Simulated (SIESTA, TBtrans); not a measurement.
# Transport through 13 atomic layers of GaP(001), P-terminated, between Fe(100) leads (relaxed at zero bias, lead layers held), part 2 of 4

Aim: how much does the transmission of 13 atomic layers of GaP(001), P-terminated, between Fe(100) leads (relaxed at zero bias, lead layers held) hang on the level of theory, and what does each level cost? The current runs along the third cell vector; the first and last atoms are layers of the leads.

SIESTA 5.4.2 and TBtrans 5.4.2; PBE, numerical atomic orbitals (DZP), PseudoDojo norm-conserving files converted to PSML; other levels are named step by step (the session's first sound run).

So far. Step 2 (Relaxation with the leads held): The path lists 10 of the run's 13 geometries, picked evenly, with step numbers rebuilt afterwards that can be off by one. From the first geometry to the last the energy changes by -0.899 eV. Step 3 (The electrode): SIESTA lists orbital radii in bohr. The longest on the lead's atoms, 6.58 bohr, is 3.48 Å, so two such orbitals overlap up to 6.96 Å; the nearest atoms of layers two apart are 10.11 Å apart.

### 4. The junction at zero bias, case PBE, DZP, periodic

This step: PBE, numerical atomic orbitals (DZP), PseudoDojo norm-conserving files converted to PSML; periodic run of the junction (SIESTA 5.4.2).

System of this step: 13 atomic layers of GaP(001), P-terminated, between Fe(100) leads as built, then relaxed. The cell holds 47 atoms: 34 Fe, 7 P and 6 Ga. Cell: a = 4.002 Å, b = 4.002 Å, c = 41.661 Å, α = 90.0°, β = 90.0°, γ = 90.0°. Regions: left electrode layer, 12 atoms (12 Fe); scattering region, 23 atoms (10 Fe, 7 P and 6 Ga); right electrode layer, 12 atoms (12 Fe). The structure's axis is c.

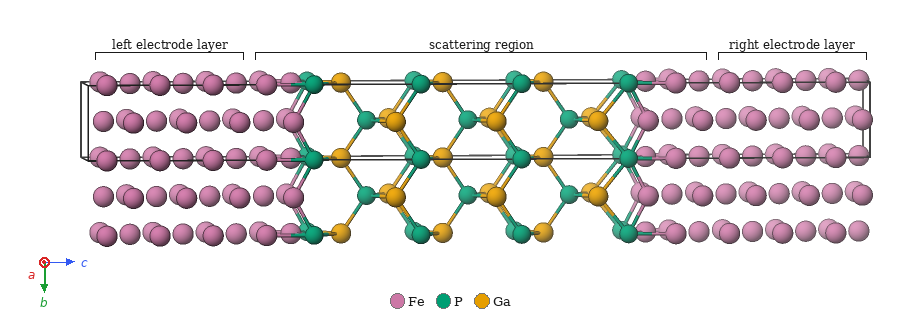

The cell of this step (iron pink, phosphorus teal, gallium orange). 1×2×1 cells are drawn. Some periodic images of atoms are drawn too.

The junction runs as a periodic cell, and its Hamiltonian is saved for the transmission.

File DEV.fdf:

```
SystemLabel DEV
NumberOfAtoms 47
NumberOfSpecies 3
%block ChemicalSpeciesLabel
  1 26 Fe
  2 15 P
  3 31 Ga
%endblock ChemicalSpeciesLabel
LatticeConstant 1.0 Ang
%block LatticeVectors
  4.002224 0.000000 0.000000
  0.000000 4.002224 0.000000
  0.000000 0.000000 41.660825
%endblock LatticeVectors
AtomicCoordinatesFormat Ang
%block AtomicCoordinatesAndAtomicSpecies
  0.000000 0.000000 0.707500 1
  2.001112 2.001112 0.707500 1
  2.001112 0.000000 2.122500 1
  0.000000 2.001112 2.122500 1
  0.000000 0.000000 3.537500 1
  2.001112 2.001112 3.537500 1
  2.001112 0.000000 4.952500 1
  0.000000 2.001112 4.952500 1
  0.000000 0.000000 6.367500 1
  2.001112 2.001112 6.367500 1
  2.001112 0.000000 7.782500 1
  0.000000 2.001112 7.782500 1
  0.000000 0.000000 9.216937 1
  2.001112 2.001112 9.237519 1
  2.001112 0.000000 10.692515 1
  0.000000 2.001112 10.651614 1
  -0.000000 0.000000 11.744049 2
  2.001112 -0.000000 13.364520 3
  2.001112 2.001112 14.721720 2
  -0.000000 2.001112 16.094552 3
  -0.000000 0.000000 17.439621 2
  2.001112 0.000000 18.782408 3
  2.001112 2.001112 20.122528 2
  0.000000 2.001112 21.462815 3
  -0.000000 -0.000000 22.805746 2
  2.001112 -0.000000 24.150882 3
  2.001112 2.001112 25.523484 2
  -0.000000 2.001111 26.880641 3
  0.000000 0.000000 28.499187 2
  2.001112 0.000000 29.588296 1
  -0.000000 2.001112 29.544925 1
  -0.000000 0.000000 31.021573 1
  2.001111 2.001112 30.995741 1
  2.001111 -0.000000 32.437814 1
  -0.000001 2.001111 32.446150 1
  0.000000 0.000000 33.878325 1
  2.001112 2.001112 33.878325 1
  2.001112 0.000000 35.293325 1
  0.000000 2.001112 35.293325 1
  0.000000 0.000000 36.708325 1
  2.001112 2.001112 36.708325 1
  2.001112 0.000000 38.123325 1
  0.000000 2.001112 38.123325 1
  0.000000 0.000000 39.538325 1
  2.001112 2.001112 39.538325 1
  2.001112 0.000000 40.953325 1
  0.000000 2.001112 40.953325 1
%endblock AtomicCoordinatesAndAtomicSpecies
%block DM.InitSpin
  1 2.50
  2 2.50
  3 2.50
  4 2.50
  5 2.50
  6 2.50
  7 2.50
  8 2.50
  9 2.50
  10 2.50
  11 2.50
  12 2.50
  13 2.50
  14 2.50
  15 2.50
  16 2.50
  30 2.50
  31 2.50
  32 2.50
  33 2.50
  34 2.50
  35 2.50
  36 2.50
  37 2.50
  38 2.50
  39 2.50
  40 2.50
  41 2.50
  42 2.50
  43 2.50
  44 2.50
  45 2.50
  46 2.50
  47 2.50
%endblock DM.InitSpin
XC.Functional GGA
XC.Authors PBE
PAO.BasisSize DZP
PAO.EnergyShift 0.01 Ry
PAO.SplitNorm 0.15
Mesh.Cutoff 300 Ry
ElectronicTemperature 300 K
Spin polarized
MaxSCFIterations 200
SCF.MustConverge true
SCF.DM.Tolerance 0.0001
SCF.H.Tolerance 0.001 eV
SCF.Mixer.Method Pulay
SCF.Mixer.Weight 0.05
SCF.Mixer.History 10
WriteMullikenPop 1
%block kgrid.MonkhorstPack
  6 0 0 0.0
  0 6 0 0.0
  0 0 2 0.0
%endblock kgrid.MonkhorstPack
%block TS.Elecs
  Left
  Right
%endblock TS.Elecs
%block TS.Elec.Left
  HS ELEC.TSHS
  DM-init bulk
  chemical-potential Left
  semi-inf-direction -A3
  electrode-position 1
  bulk true
  Eta 0.0001 eV
  Out-of-core true
  tbt.Out-of-core false
%endblock TS.Elec.Left
%block TS.Elec.Right
  HS ELEC.TSHS
  DM-init bulk
  chemical-potential Right
  semi-inf-direction +A3
  electrode-position end -1
  bulk true
  Eta 0.0001 eV
  Out-of-core true
  tbt.Out-of-core false
%endblock TS.Elec.Right
%block TS.ChemPots
  Left
  Right
%endblock TS.ChemPots
%block TS.ChemPot.Left
  mu V/2
  contour.eq
    begin
      C-Left
      T-Left
    end
%endblock TS.ChemPot.Left
%block TS.Contour.C-Left
  part circle
  from -110.0 eV + V/2 to -10 kT + V/2
  points 40
  method g-legendre
%endblock TS.Contour.C-Left
%block TS.Contour.T-Left
  part tail
  from prev to inf
  points 10
  method g-fermi
%endblock TS.Contour.T-Left
%block TS.ChemPot.Right
  mu -V/2
  contour.eq
    begin
      C-Right
      T-Right
    end
%endblock TS.ChemPot.Right
%block TS.Contour.C-Right
  part circle
  from -110.0 eV - V/2 to -10 kT - V/2
  points 40
  method g-legendre
%endblock TS.Contour.C-Right
%block TS.Contour.T-Right
  part tail
  from prev to inf
  points 10
  method g-fermi
%endblock TS.Contour.T-Right
TS.Elecs.Neglect.Principal true
TS.Contours.Eq.Pole 2.5 eV
%block TS.Contours.nEq
  neq
%endblock TS.Contours.nEq
%block TS.Contour.nEq.neq
  part line
  from -|V|/2 - 5 kT to |V|/2 + 5 kT
  delta 0.02 eV
  method mid-rule
%endblock TS.Contour.nEq.neq
Diag.ParallelOverK true
SaveElectrostaticPotential true
DM.UseSaveDM true
SolutionMethod diagon
TS.HS.Save true
```

The run is started by

```console
$ OMP_NUM_THREADS=1 mpirun -n 8 siesta DEV.fdf > periodic.scf0.out
```

Output:

```text
[set-up: chosen lines alone; mixer, timer, moment and ruler lines and repeats of a warning are left out throughout]
                           *  WELCOME TO SIESTA  *
reinit: Reading from file DEV.fdf
reinit: System Label: DEV
Semicore shell(s) with  8 electrons included in the valence for Fe
Semicore shell(s) with 10 electrons included in the valence for Ga
# WARNING: This information might be incomplete!
siesta: System type = bulk
initatomlists: Number of atoms, orbitals, and projectors:     47   845   846
redata: Spin configuration                          = collinear
redata: Mesh Cutoff                                 =   300.0000 Ry
redata: Max. number of SCF Iter                     =      200
Total number of electrons:   657.000000
siesta: k-grid: Number of k-points = 46
Attempting to read DM from file... Failed...
InitMesh: MESH = 48 x 48 x 450 = 1036800
InitMesh: Mesh cutoff (required, used) =   300.000   322.457 Ry
[...]
iscf     Eharris(eV)        E_KS(eV)     FreeEng(eV)     dDmax    Ef(eV) dHmax(eV)
   scf:    1  -128733.985566  -129439.657054  -129439.740477  0.756805 -2.326178 91.072901
   scf:    2   -14599.449329   -92721.158956   -92721.287423  0.866202 -4.169858**********
   scf:    3  -110127.885384  -127840.741585  -127840.844155  0.897694 -2.827767345.372981
   scf:    4  -129908.989645  -129584.299072  -129584.366405  0.346366 -2.899012 57.146481
   scf:    5  -129684.609261  -129652.133197  -129652.198529  0.062750 -2.996403 35.664048
   scf:    6  -129531.679389  -129621.755619  -129621.826477  0.047826 -3.070305 56.855606
   scf:    7  -129692.010553  -129694.968710  -129695.052788  0.080131 -3.529042 17.968136
   scf:    8  -129713.743779  -129720.126469  -129720.210244  0.112643 -4.150654 14.724606
   scf:    9  -129720.114476  -129723.127492  -129723.213323  0.028117 -4.251236 12.617286
   scf:   10  -129729.877751  -129727.553127  -129727.642751  0.018465 -4.288619  5.578483
   scf:   11  -129728.310725  -129728.616838  -129728.708823  0.022468 -4.276478  5.696857
   scf:   12  -129728.919726  -129728.818794  -129728.911363  0.007217 -4.264044  4.860019
[... 39 further cycles ...]
   scf:   52  -129729.574786  -129729.574610  -129729.662211  0.000726 -4.274569  0.009626
   scf:   53  -129729.574606  -129729.574609  -129729.662215  0.000066 -4.274540  0.009597
   scf:   54  -129729.574716  -129729.574662  -129729.662241  0.000227 -4.274588  0.007143
   scf:   55  -129729.574951  -129729.574796  -129729.662292  0.000770 -4.274748  0.004465
   scf:   56  -129729.575435  -129729.575065  -129729.662352  0.001620 -4.275071  0.003314
   scf:   57  -129729.575100  -129729.575082  -129729.662354  0.000128 -4.275058  0.004343
   scf:   58  -129729.575187  -129729.575134  -129729.662361  0.000254 -4.275076  0.001162
   scf:   59  -129729.575148  -129729.575141  -129729.662362  0.000042 -4.275072  0.001153
   scf:   60  -129729.575131  -129729.575136  -129729.662364  0.000104 -4.275052  0.001671
   scf:   61  -129729.575166  -129729.575151  -129729.662365  0.000084 -4.275074  0.003622
   scf:   62  -129729.575143  -129729.575147  -129729.662366  0.000113 -4.275057  0.000842
   scf:   63  -129729.575155  -129729.575151  -129729.662367  0.000038 -4.275061  0.000751
SCF Convergence by DM+H criterion
max |DM_out - DM_in|         :     0.0000376789
max |H_out - H_in|      (eV) :     0.0007513732
SCF cycle converged after 63 iterations
[...]
siesta: E_KS(eV) =          -129729.5752
[...]
Max    0.337942    constrained
[...]
[... cut ...]
[...]
siesta: Final energy (eV):
siesta:  Band Struct. =  -21297.039634
siesta:       Kinetic =   64047.259934
siesta:       Hartree =  550325.345533
siesta:         Edftu =       0.000000
siesta:       Eso     =       0.000000
siesta:    Ext. field =       0.000000
siesta:         Exch. =  -19154.521557
siesta:         Corr. =   -1114.086041
siesta:     Bulk bias =       0.000000
siesta:   Exch.-corr. =  -20268.607599
siesta:  Ion-electron =-1166843.071261
siesta:       Ion-ion =  443009.498241
siesta:       Ekinion =       0.000000
siesta: D3 dispersion =       0.000000
siesta:         Total = -129729.575151
siesta:         Fermi =      -4.275061
[...]
WARNING: BASIS_ENTHALPY and BASIS_HARRIS_ENTHALPY files are deprecated. They will be removed in future releases.
[...]
Job completed
Job completed
```

Elapsed: 29 min, on 8 MPI ranks of Arm Neoverse V2, shared host; peak memory 3.3 GiB.

This step gave:

* free energy: -129729.6624 eV
* Fermi energy: -4.275 eV
* orbitals: 845

Mulliken moment by element, in μB:

```csv
element,atoms,mean,spread (r.m.s.),least,largest
Fe,34,2.23,0.11,1.87,2.40
P,7,-0.04,0.05,-0.12,0.00
Ga,6,-0.02,0.02,-0.05,0.00
```

The atoms farthest from the mean of their element:

```csv
atom,"x, y, z (Å)",Mulliken moment (μB)
Fe31,"0.00, 2.00, 29.54",1.87
Fe15,"2.00, 0.00, 10.69",1.89
Fe13,"0.00, 0.00, 9.22",2.40
Fe32,"0.00, 0.00, 31.02",2.38
Fe14,"2.00, 2.00, 9.24",2.37
Fe34,"2.00, 0.00, 32.44",2.37
Fe33,"2.00, 2.00, 31.00",2.36
Fe12,"0.00, 2.00, 7.78",2.35
```

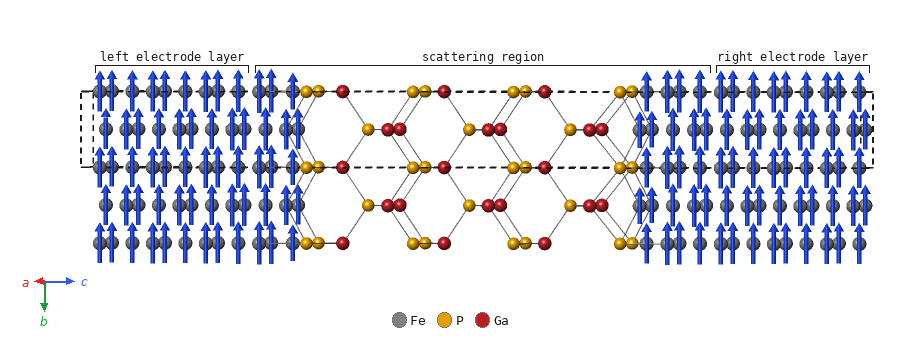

Mulliken moment as arrows, the longest 2.40 μB. Up and down stand for the sign. Arrows give size and sign along the axis of quantisation, drawn up and down the page. 1×2×1 cells are drawn. Some periodic images of atoms are drawn too.

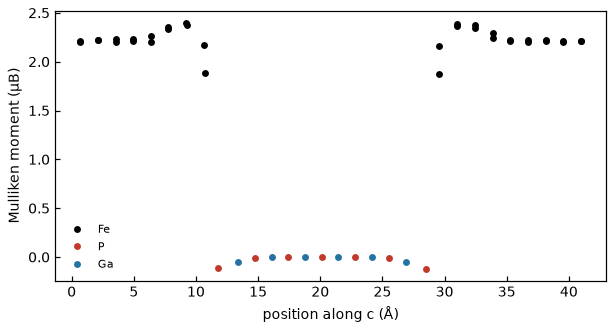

Mulliken moment along the cell.

This run is periodic; the leads' self-energies come in only at the next step. The largest force on an atom between the electrode layers is 0.34 eV/Å.

(Continued in part 3 of 4.)

[Logs are printed without paths, hosts, clocks, repeated set-up lines and the standing remarks that a program may print on its own settings, such as how far it seeks lower states.]

[Hosts, paths, dates, database ids (printed as entryN), source tags and the programs' standing remarks are cut or masked in the printed files.]

[The hand estimate by Mott's formula is printed only where it lies within 25 % of the full integral.]
